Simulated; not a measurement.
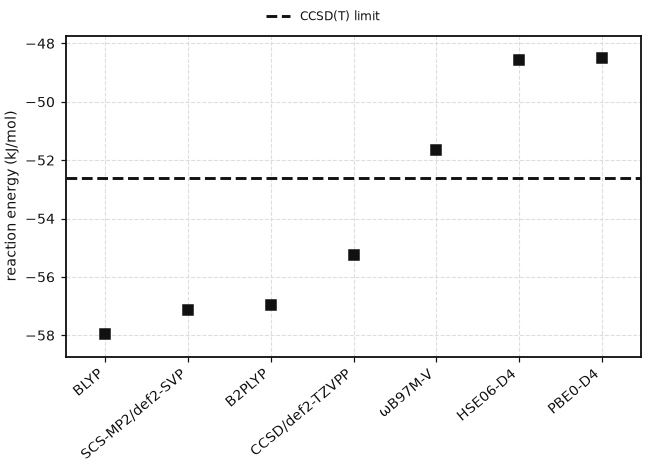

Electronic reaction energy of CH₈ClNSi₂ (CN([SiH3])[SiH2]Cl) + SnH₄O₂ ([OH][SnH2][OH]) → SnSiH₆O₂ ([OH][SnH2][O][SiH3]) + CH₆ClNSi (CN[SiH2]Cl) (SMILES in brackets) at several levels (functionals in def2-TZVPP unless a basis is named), isolated molecules at PBE0-D4 triple-zeta geometries, minima by their frequencies, no zero-point or thermal terms. The line is frozen-core CCSD(T) at the basis limit (MP2 extrapolated from triple and quadruple zeta, plus CCSD(T) less MP2 in a smaller set). B2PLYP holds a correlation term that converges slowly with the basis, so part of the distance to the limit is basis error. No dispersion term is added to BLYP and B2PLYP. The distance of SCS-MP2/def2-SVP and CCSD/def2-TZVPP to the limit includes basis error. Core potentials past Kr.

Question: What do zero-point energy and temperature add?

Answer: Zero-point change 2.3 kJ/mol; at 298.15 K and 1 bar the CCSD(T) limit plus thermal terms gives an enthalpy of reaction of −50.1 and a free energy of −56.5 kJ/mol (harmonic PBE0-D4 modes, ideal gas).

Question: Which level comes closest to the line (CCSD(T) limit), and which misses most?

Answer: Closest ωB97M-V (−51.6 kJ/mol), against −52.6 kJ/mol; farthest BLYP (−58.0 kJ/mol).

Known limits of this run: outer-core shells are correlated without core-valence functions, which makes the correlated values less sure; spin-orbit coupling is left out, and with Sn it can shift these values; one conformer of each flexible molecule.
